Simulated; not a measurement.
# Quasiparticle gap of SnO2 (2H monolayer)

Aim: the quasiparticle gap of SnO2 (2H monolayer), starting from PBEsol.

Calculated with an electronic-structure code; PBEsol, then G0W0 on it, plane waves, PAW.

### 1. The structure

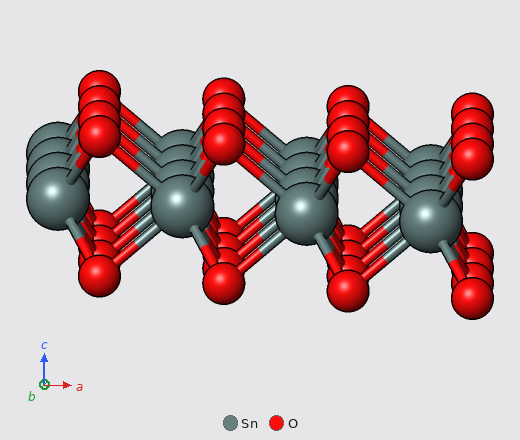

The cell as given, nearly edge on (tin teal, oxygen red). 4×4×1 cells are drawn.

The cell holds 3 atoms: 1 Sn and 2 O. Its edges and angles: a = 2.605 Å, b = 2.605 Å, c = 32.300 Å, α = 90.0°, β = 90.0°, γ = 120.0°. Vacuum lies along c.

The start is a generated structure, not a measured one. The Coulomb interaction is cut off across the vacuum.

### 2. Relaxation

Gaps follow bond lengths, so the structure is brought to rest first.

This step: DFT, PBEsol, plane waves, PAW; PAW set soft_1.

Contents of input.yaml:

```yaml
crystal:
  lattice:
    - [2.60473952, 0.0, 0.0]
    - [-1.30236976, 2.2557705946, 0.0]
    - [0.0, 0.0, 32.3]
  atoms:
    - { symbol: Sn, position: [0.3333333333, 0.6666666667, 0.5] }
    - { symbol: O, position: [0.6666666667, 0.3333333333, 0.5393685796] }
    - { symbol: O, position: [0.6666666667, 0.3333333333, 0.4606314204] }
  periodic: [true, true, false]
kpoints:
  mp_grid: { grid: [9, 9, 1] }
hamiltonian:
  xc: pbesol
  pseudopotentials: { kind: paw, paw: { folder: soft_1 }, xc_functional: pbe }
scf:
  occupations: { method: fermi_dirac, width: 0.02 }
relax:
  f_tol: 0.01
  max_steps: 100
  cell: {}
```

The run is started by

```sh
$ dft run input.yaml --threads 8 --pin off --max-ram 17510MiB --backend cpu --events-out ev --progress --plain --runs-dir out
```

Numbers of over 12 decimals in the logs are rounded to 6 here.

What it wrote:

```text
Engine: dft, aarch64-unknown-linux-gnu
Pseudopotentials: kind: paw
Pseudopotential: Sn, paw, valence charge 14, recommended cutoff 420 eV (normal), soft_1/Sn.paw
Pseudopotential: O, paw, valence charge 6, recommended cutoff 420 eV (normal), soft_1/O.paw
Functional definition: PBEsol
  exchange = pbesol_x
  correlation = pbesol_c
Crystal: 3 atoms, lattice volume = 189.785 Å³
Basis set: ecut = 420 eV, 3797 PW (Γ), exchange–correlation on 36×36×432 points (8 copies of the dense FFT grid, shifted against one another)
Bands: 17, of which v1, the nominal top of the filled ones, is band 13 counted from 1 (12 counted from 0)
Symmetry: 12 space group operations
Space group: P-6m2 (ITA 187), of the structure as read, at distance tolerance 5.7e-5 Å
k-points: 12 of 81 (time reversal used)
Non-local potential: Sn, projectors of the file, l = 0: 2, l = 1: 2, l = 2: 2, l = 3: 1
Non-local potential: O, projectors of the file, l = 0: 2, l = 1: 2, l = 2: 1
PAW form: soft (Blöchl's): semilocal exchange-correlation on the pseudo side does not see the compensation charge
PAW frozen core: Sn, regenerated for the run's functional, and the local potential with it (the file was generated under x = pbe(κ = 0.804, μ = 0.219515), c = pbe(β = 0.066725))
PAW frozen core: O, regenerated for the run's functional, and the local potential with it (the file was generated under x = pbe(κ = 0.804, μ = 0.219515), c = pbe(β = 0.066725))
PAW one-centre angular grid: Sn, 590 points (default); XC on 64 Gauss nodes
PAW one-centre angular grid: O, 110 points (default); XC on 64 Gauss nodes
Initial density: superposition of atomic densities (neutral atoms: chi_scale 0, normalization atom)
Initial wavefunctions: pseudopotential atomic-orbital guess
Functional: x = pbesol(κ = 0.804, μ = 0.123457), c = pbesol(β = 0.046)
SCF iter   1: F=—  HF=-7068.404361 eV  |F-HF|=—  |Δ(HF+E_count)|=         —  Δρ=6.72e-2  dr2=8.95e0  ethr=3.10e-3  ⟨swp⟩=21.9  Hψ=2727  notcnv=0
preconditioner: auto → Resta (q_TF=auto, 1.959 Å⁻¹)  ε∞=1.4  [insulator: Δε(μ)=3.730 eV  Ē_g=21.523 eV  σ=0.020 eV  W_gap=1.00  n_scr=20 (ndim 8)  ℏωp=13.7 eV  f_vac=0.816  D(μ)=0.00/eV (n_scr^D=0)  ε∞_Penn≈1.4  vacuum switching on, ρ_ref=3.4e-2 e/Å³]
SCF iter   2: F=—  HF=-7066.437530 eV  |F-HF|=—  |Δ(HF+E_count)|=    1.97e0  Δρ=3.46e-2  dr2=1.84e0  ethr=3.10e-3  ⟨swp⟩=7.8  Hψ=974  notcnv=0  defer=2
SCF iter   3: F=—  HF=-7065.960749 eV  |F-HF|=—  |Δ(HF+E_count)|=   4.77e-1  Δρ=1.01e-2  dr2=8.66e-2  ethr=3.10e-3  ⟨swp⟩=5.9  Hψ=707  notcnv=0
SCF iter   4: F=—  HF=-7065.954691 eV  |F-HF|=—  |Δ(HF+E_count)|=   6.06e-3  Δρ=1.33e-3  dr2=3.30e-3  ethr=3.33e-4  ⟨swp⟩=5.2  Hψ=592  notcnv=0
SCF iter   5: F=—  HF=-7065.954280 eV  |F-HF|=—  |Δ(HF+E_count)|=   4.11e-4  Δρ=2.68e-4  dr2=1.25e-4  ethr=1.27e-5  ⟨swp⟩=5.8  Hψ=675  notcnv=0  defer=1
SCF iter   6: F=—  HF=-7065.954300 eV  |F-HF|=—  |Δ(HF+E_count)|=   2.05e-5  Δρ=6.26e-5  dr2=3.38e-6  ethr=4.80e-7  ⟨swp⟩=3.7  Hψ=518  notcnv=0
SCF iter   7: F=—  HF=-7065.954397 eV  |F-HF|=—  |Δ(HF+E_count)|=   9.69e-5  Δρ=1.17e-5  dr2=1.73e-7  ethr=1.30e-8  ⟨swp⟩=3.8  Hψ=569  notcnv=0
SCF iter   8: F=-7065.954397 eV  HF=-7065.954397 eV  |F-HF|=1.00e-9  |Δ(HF+E_count)|=   2.50e-8  Δρ=1.75e-6  dr2=4.19e-9  ethr=3.85e-10  ⟨swp⟩=9.5  Hψ=1273  notcnv=0
SCF 1 converged in 8 iterations: F = -7065.954397 eV  dr2 = 4.19e-9
  greatest PAW one-centre occupation: 0.998 electrons in one spin orbital (limit 2), on the Sn atom at site 0 (counted from 0), in its partial waves of l = 2
relax step   1: F+E_penalty+E_count = -7065.95439744 eV  Δ(F+E_penalty+E_count) = +0.000e0 eV  max|allowed force component| = 1.864e0 eV/Å  Δτ_max = 0.0000 Å  P = +69.528 N/m  Ω = 189.785 Å³  fix = [c, alpha, beta]  reactions: c +0.000 N/m  (8 SCF iters, dr2 threshold 1.00e-7 eV, accepted)
[... from here on, the SCF cycles and remarks between the steps are left out ...]
relax step   2: F+E_penalty+E_count = -7067.90695158 eV  Δ(F+E_penalty+E_count) = -1.953e0 eV  max|allowed force component| = 6.741e-1 eV/Å  Δτ_max = 0.0068 Å  P = +39.288 N/m  Ω = 208.961 Å³  energy of the carried Pulay correction = -9.591e-3 eV  fix = [c, alpha, beta]  reactions: c +0.000 N/m  (7 SCF iters, dr2 threshold 3.00e-7 eV, accepted)
relax step   3: F+E_penalty+E_count = -7068.96918543 eV  Δ(F+E_penalty+E_count) = -1.062e0 eV  max|allowed force component| = 2.238e-1 eV/Å  Δτ_max = 0.0189 Å  P = +18.432 N/m  Ω = 228.883 Å³  energy of the carried Pulay correction = -1.863e-2 eV  fix = [c, alpha, beta]  reactions: c +0.000 N/m  (6 SCF iters, dr2 threshold 3.00e-7 eV, accepted)
relax step   4: F+E_penalty+E_count = -7069.36474812 eV  Δ(F+E_penalty+E_count) = -3.956e-1 eV  max|allowed force component| = 2.167e-1 eV/Å  Δτ_max = 0.0248 Å  P = +3.263 N/m  Ω = 249.352 Å³  energy of the carried Pulay correction = -2.707e-2 eV  fix = [c, alpha, beta]  reactions: c +0.000 N/m  (6 SCF iters, dr2 threshold 3.00e-7 eV, accepted)
relax step   5: F+E_penalty+E_count = -7069.37866692 eV  Δ(F+E_penalty+E_count) = -1.392e-2 eV  max|allowed force component| = 1.081e-1 eV/Å  Δτ_max = 0.0004 Å  P = +0.432 N/m  Ω = 253.724 Å³  energy of the carried Pulay correction = -2.878e-2 eV  fix = [c, alpha, beta]  reactions: c +0.000 N/m  (6 SCF iters, dr2 threshold 3.00e-7 eV, accepted)
relax step   6: F+E_penalty+E_count = -7069.37911945 eV  Δ(F+E_penalty+E_count) = -4.525e-4 eV  max|allowed force component| = 5.355e-3 eV/Å  Δτ_max = 0.0042 Å  P = +0.004 N/m  Ω = 254.270 Å³  energy of the carried Pulay correction = -2.899e-2 eV  fix = [c, alpha, beta]  reactions: c +0.000 N/m  (5 SCF iters, dr2 threshold 3.00e-7 eV, accepted)
relax step   7: F+E_penalty+E_count = -7069.58162799 eV  Δ(F+E_penalty+E_count) = -2.025e-1 eV  max|allowed force component| = 2.556e-2 eV/Å  Δτ_max = 0.0000 Å  P = +3.791 N/m  Ω = 254.270 Å³  fix = [c, alpha, beta]  reactions: c +0.000 N/m  stress off target by 3.79e0 N/m on what of the cell is left free  SCF on the basis re-selected at this cell (its energy is not comparable with the rows above)  (8 SCF iters)
relax step   8: F+E_penalty+E_count = -7069.60691872 eV  Δ(F+E_penalty+E_count) = -2.529e-2 eV  max|allowed force component| = 6.993e-3 eV/Å  Δτ_max = 0.0039 Å  P = +0.820 N/m  Ω = 260.618 Å³  energy of the carried Pulay correction = -2.498e-3 eV  fix = [c, alpha, beta]  reactions: c +0.000 N/m  (6 SCF iters, dr2 threshold 3.00e-7 eV, accepted)
relax step   9: F+E_penalty+E_count = -7069.60740902 eV  Δ(F+E_penalty+E_count) = -4.903e-4 eV  max|allowed force component| = 4.164e-3 eV/Å  Δτ_max = 0.0013 Å  P = -0.103 N/m  Ω = 262.760 Å³  energy of the carried Pulay correction = -3.465e-3 eV  fix = [c, alpha, beta]  reactions: c -0.000 N/m  (4 SCF iters, dr2 threshold 3.00e-7 eV, accepted)
relax step  10: F+E_penalty+E_count = -7069.60755567 eV  Δ(F+E_penalty+E_count) = -1.466e-4 eV  max|allowed force component| = 2.922e-4 eV/Å  Δτ_max = 0.0004 Å  P = +0.004 N/m  Ω = 262.501 Å³  energy of the carried Pulay correction = -3.345e-3 eV  fix = [c, alpha, beta]  reactions: c +0.000 N/m  (4 SCF iters, dr2 threshold 1.69e-8 eV, accepted)
relax step  11: F+E_penalty+E_count = -7069.61102508 eV  Δ(F+E_penalty+E_count) = -3.469e-3 eV  max|allowed force component| = 2.453e-4 eV/Å  Δτ_max = 0.0000 Å  P = +0.039 N/m  Ω = 262.501 Å³  fix = [c, alpha, beta]  reactions: c +0.000 N/m  stress off target by 3.94e-2 N/m on what of the cell is left free  SCF on the basis re-selected at this cell (its energy is not comparable with the rows above)  (6 SCF iters)
basis re-selected at this cell: Δ(F+E_penalty+E_count) = -3.469e-3 eV, ΔP = +0.036 N/m vs the last step (what re-selecting the basis moved, of the pressure what is left beyond the Pulay correction that the steps carried, after the strain that the cell walked since its last selection, with what the two solves' SCF thresholds leave and, on support functions, any second-order correction that the steps lacked; it is no m [...]
SCF converged after 6 iterations
Free energy (F): -7069.611025 eV
Harris-Foulkes:  -7069.611025 eV  (|F-HF|=4.37e-10)
Internal energy: -7069.611025 eV  (E = F + TS)
E sigma→0 (E₀):  -7069.611025 eV
Fermi energy:    -8.149520 eV
--- Per-component energies (eV) ---
  E_band       = -527.343745
  E_kinetic    = 504.384281
  E_local      = -53998.257289  (includes V_loc(G=0)·N_el)
  E_nonlocal   = 252.159777
  E_hartree    = 26693.943474
  E_xc         = -265.098149
  E_vxc        = -260.752813  (∫ρ·V_xc dr)
  E_paw        = -4611.728065  (= ΣΔE_a)
  E_vpaw       = -412.766339  (= ΣTr[D̂ρ^β])
  E_aug_tail   = 0.001714  (compensation charges beyond the density's cutoff)
  E_ewald      = 24354.627817
  E_core_change = 0.355415  (= ΣΔE_core)
  E_smearing   = -0.000000  (= −TS)
  E_closure    = 0.000000  (closes the sum)
  Σ components = -7069.611025   (vs F -7069.611025, Δ=0.00e0)
--- Forces (eV/Å), atoms counted from 1 ---
  atom   1  Sn     0.00000000    -0.00000000     0.00000000
  atom   2  O     -0.00000000     0.00000000     0.00024531
  atom   3  O     -0.00000000     0.00000000    -0.00024531
  max |Σ_I F_I| component: 5.55e-17 eV/Å
--- 2D stress c σ (N/m, compression-positive) ---
        0.039446      -0.000000      -0.000000
       -0.000000       0.039446       0.000000
       -0.000000       0.000000       0.000000
  P = ½ c Tr σ = 0.0394 N/m
--- Relaxed structure (9 steps of the walk, 9 accepted, 2 SCFs on fresh bases) ---
  F+E_penalty+E_count = -7069.61102508 eV   max|allowed force component| = 2.453e-4 eV/Å   (the final SCF, on the basis selected at the relaxed cell)
  cell:  # Å, volume = 262.5009 Å³
    - [3.063366, 2.5458872089327402e-17, 0]
    - [-1.531683, 2.652953, 0]
    - [0, 0, 32.3]
  atoms:
    - { symbol: Sn, position: [0.333333, 0.666667, 0.500000] }
    - { symbol: O, position: [0.666667, 0.333333, 0.537803] }
    - { symbol: O, position: [0.666667, 0.333333, 0.462197] }
```

It took 6.4 s on 8 threads of Arm Neoverse V2, shared host; peak memory 0.6 GiB; 40 s of CPU time.

Step by step:

| step | energy less that of the first step (eV) | largest force component (eV/Å) | volume (Å³) |
| --- | --- | --- | --- |
| 1 | 0.0000 | 1.8638 | 189.79 |
| 2 | -1.9526 | 0.6741 | 208.96 |
| 3 | -3.0148 | 0.2238 | 228.88 |
| 4 | -3.4104 | 0.2167 | 249.35 |
| 5 | -3.4243 | 0.1081 | 253.72 |
| 6 | -3.4247 | 0.0054 | 254.27 |
| 7* | -3.6272 | 0.0256 | 254.27 |
| 8 | -3.6525 | 0.0070 | 260.62 |
| 9 | -3.6530 | 0.0042 | 262.76 |
| 10 | -3.6532 | 0.0003 | 262.50 |
| 11* | -3.6566 | 0.0002 | 262.50 |

Relaxation steps marked * repeat the geometry before them on a plane-wave basis chosen anew for their cell, so energy and pressure can jump there.

The run keeps the 12 symmetry operations that it works with, so distortions that break them were not tested.

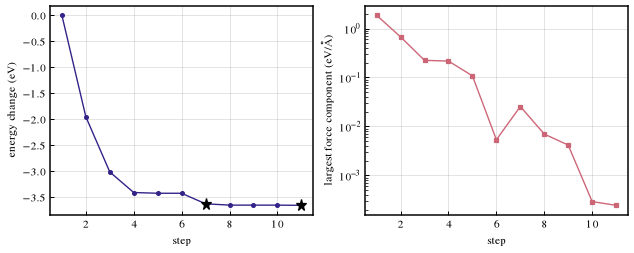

Energy and largest force along the relaxation. Stars mark steps on a basis chosen anew.

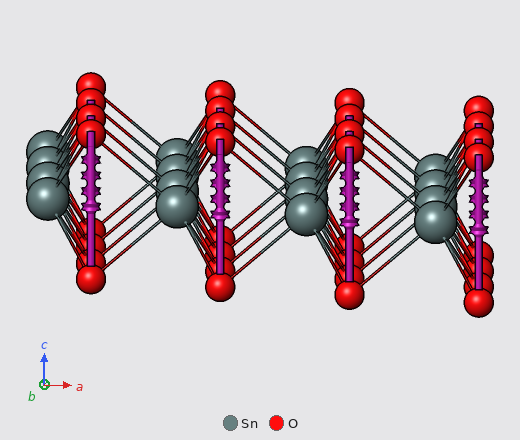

Displacements in the relaxation, exaggerated, measured against the changing cell; the longest in the cell stands for 0.05 Å. 4×4×1 cells are drawn.

| cell as run | before | after | change |
| --- | --- | --- | --- |
| a (Å) | 2.605 | 3.063 | +17.6 % |
| b (Å) | 2.605 | 3.063 | +17.6 % |

The atoms that moved most (Å, along periodic axes as changes of fractional coordinates times the final cell, across vacuum about the mean position):

| atom | dx | dy | dz | length |
| --- | --- | --- | --- | --- |
| O2 | 0.000 | 0.000 | -0.051 | 0.051 |
| O3 | 0.000 | 0.000 | 0.051 | 0.051 |

The relaxed structure:

```
Sn O
1.0
     3.06337    0.00000    0.00000
    -1.53168    2.65295    0.00000
     0.00000    0.00000   32.30000
Sn O
1 2
Direct
  0.33333 0.66667 0.50000
  0.66667 0.33333 0.53780
  0.66667 0.33333 0.46220
```

### 3. Bands along the symmetry lines

Levels along a band path, at the cheap level, show where the edges lie and whether the meshes to come will hold them.

The cell differs from the one that the last finished run ended in (c 32.300 → 28.100 Å).

Contents of input.yaml:

```yaml
crystal:
  lattice:
    - [3.0633657874, 0.0, 0.0]
    - [-1.5316828937, 2.652952593, 0.0]
    - [0.0, 0.0, 28.1]
  atoms:
    - { symbol: Sn, position: [0.3333333333, 0.6666666667, 0.5] }
    - { symbol: O, position: [0.6666666667, 0.3333333333, 0.5434533073] }
    - { symbol: O, position: [0.6666666667, 0.3333333333, 0.4565466927] }
  periodic: [true, true, false]
kpoints:
  mp_grid: { grid: [9, 9, 1] }
  band_path:
    path:
      - [0, 0, 0]
      - [0.5, 0, 0]
      - [0.3333333333333, 0.3333333333333, 0]
      - [0, 0, 0]
    npoints: 10
hamiltonian:
  xc: pbesol
  pseudopotentials: { kind: paw, paw: { folder: soft_1 }, xc_functional: pbe }
scf:
  occupations: { method: fermi_dirac, width: 0.02 }
  n_extra_bands: 5
output:
  eigenvalues: true
  forces: true
  stress: true
  write_density: true
  write_potential: true
  elf: true
  volumetric_format: npy
```

What it wrote:

```text
[...]
Crystal: 3 atoms, lattice volume = 228.368 Å³
Basis set: ecut = 420 eV, 4437 PW (Γ), exchange–correlation on 48×48×384 points (8 copies of the dense FFT grid, shifted against one another)
Bands: 18, of which v1, the nominal top of the filled ones, is band 13 counted from 1 (12 counted from 0)
Symmetry: 12 space group operations
[...]
k-points: 12 of 81 (time reversal used)
[...]
SCF iter   1: F=—  HF=-7072.195726 eV  |F-HF|=—  |Δ(HF+E_count)|=         —  Δρ=5.87e-2  dr2=9.59e0  ethr=3.10e-3  ⟨swp⟩=13.3  Hψ=1974  notcnv=0
[...]
SCF iter   7: F=-7069.611107 eV  HF=-7069.611106 eV  |F-HF|=1.70e-7  |Δ(HF+E_count)|=   9.99e-6  Δρ=3.91e-6  dr2=2.46e-8  ethr=3.85e-10  ⟨swp⟩=28.9  Hψ=2995  notcnv=0
SCF 1 converged in 7 iterations: F = -7069.611107 eV  dr2 = 2.46e-8
[...]
NSCF: frozen V_eff on 31 k-points
WARN: The output density's exchange-correlation potential varies sharply where the density is thin. Do not read a vacuum level from v_tot or v_xc, or from such a field of the output density. On a cell that repeats whose density bears no net charge and no dipole along the vacuum's axis use v_es (v_loc + v_h of the components); under efield.dipole_correction with no amplitude use v_es + v_field, which holds any externa [...]
SCF converged after 7 iterations
Free energy (F): -7069.611107 eV
[...]
Internal energy: -7069.611107 eV  (E = F + TS)
E sigma→0 (E₀):  -7069.611107 eV
Fermi energy:    -8.149347 eV
[...]
--- Forces (eV/Å), atoms counted from 1 ---
  atom   1  Sn    -0.00000000     0.00000000     0.00000000
  atom   2  O      0.00000000    -0.00000000     0.00038874
  atom   3  O      0.00000000    -0.00000000    -0.00038874
  max |Σ_I F_I| component: 1.85e-17 eV/Å
--- 2D stress c σ (N/m, compression-positive) ---
        0.039884       0.000000       0.000000
        0.000000       0.039884       0.000000
        0.000000       0.000000       0.000000
  P = ½ c Tr σ = 0.0399 N/m
--- Band table (eV; the first three rows and the last of 12) ---
  k-point 0: bands = [... 9 lower, -9.8903, -9.3345, -9.3345, -9.2366, -7.8188, -2.6919, -0.2640 (-0.2712°), -0.0530, ... 1 higher]
  k-point 1: bands = [... 9 lower, -10.0631, -9.8086, -9.3549, -9.1593, -7.1233, -2.0973, -0.0409 (-0.0464°), 0.2091, ... 1 higher]
  k-point 2: bands = [... 9 lower, -10.7872, -10.4840, -9.4062, -8.9703, -6.0644, -1.0384, -0.8105 (-0.8105°), 0.7143, ... 1 higher]
  k-point 11: bands = [... 9 lower, -11.9047, -11.6040, -10.5058, -8.5110, -3.6576, -3.5801, 1.4827, 2.0860, ... 1 higher]
  ° read free of the cell's end (the report's vacuum.weakly_bound_levels)
```

It took 1.7 s on 8 threads; peak memory 0.59 GiB.

In the SCF lines HF is the Harris–Foulkes energy and dr2 the Hartree energy of the density residual, in eV; the loop may stop once dr2 is under the threshold and the program's other checks hold. Hψ counts applications of the Hamiltonian.

This step gave:

```
filled bands                    : 13
gap                             : 0.6922 eV
valence top at                  : K
conduction bottom at            : Γ
least direct gap                : 1.418 eV
cell height                     : 28.10 Å
thickness between outer atoms   : 2.442 Å
ionisation potential (top face) : 8.511 eV
electron affinity (top face)    : 7.819 eV
```

The gap is indirect, with the least direct gap 0.73 eV higher.

Electronic bands along the path, in eV, zero at the top of the highest nominally filled band:

| point | band 10 | band 11 | band 12 | band 13 | band 14 | band 15 | band 16 | band 17 |
| --- | --- | --- | --- | --- | --- | --- | --- | --- |
| Γ | -1.38 | -0.82 | -0.82 | -0.73 | 0.69 | 5.82 | 8.25 | 8.46 |
| M | -3.57 | -2.75 | -0.99 | -0.07 | 3.94 | 4.49 | 9.54 | 10.76 |
| K | -3.39 | -3.09 | -1.99 | 0.00 | 4.85 | 4.93 | 9.99 | 10.60 |
| Γ | -1.38 | -0.82 | -0.82 | -0.73 | 0.69 | 5.82 | 8.25 | 8.46 |

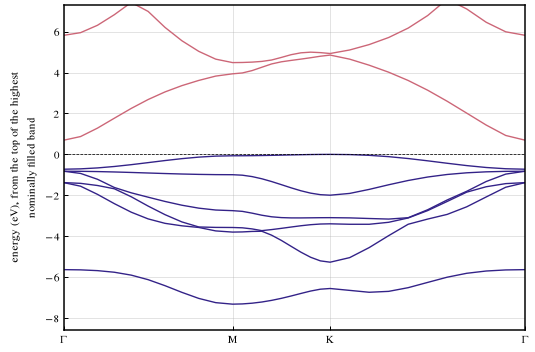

Electronic bands along the path; lines of filled and empty bands in two colours.

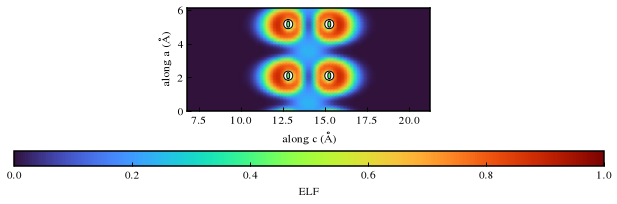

ELF in the ca plane at fractional y = 0.333, with atoms of O within 0.2 Å of it. It is the smooth field of the valence electrons, not physical close to the nuclei. The far vacuum is left out of the map.

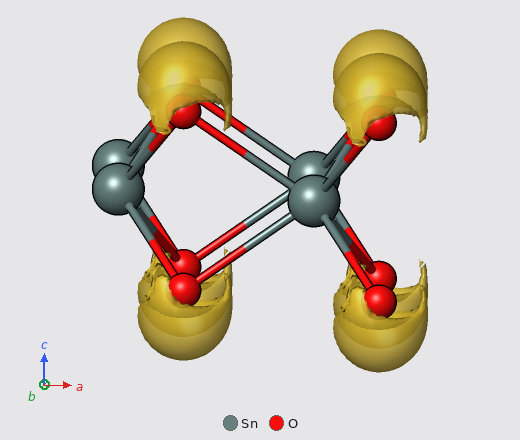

Surface of ELF = 0.81. 2×2×1 cells are drawn.

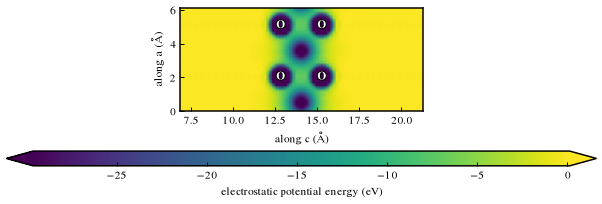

Electrostatic potential energy in the ca plane at fractional y = 0.333, with atoms of O within 0.2 Å of it. With pseudopotentials it is smooth inside the atoms' cores, unlike the true potential. The far vacuum is left out of the map.

(Part 1 of 2 ends here.)

[Paths, hosts, dates, memory and timing lines, banners, echoed tables and standing remarks are left out of the program output.]

[Logs are printed without paths, hosts, clocks, repeated set-up lines and the standing remarks that a program may print on its own settings, such as how far it seeks lower states.]

[Runs of the session that timed out or met a known fault of the program may be left out.]

[Cells called generated may have been cut or substituted from an entry of the Crystallography Open Database or the Materials Project.]

[Hosts, paths, dates, database ids (printed as entryN), source tags and the programs' standing remarks are cut or masked in the printed files.]
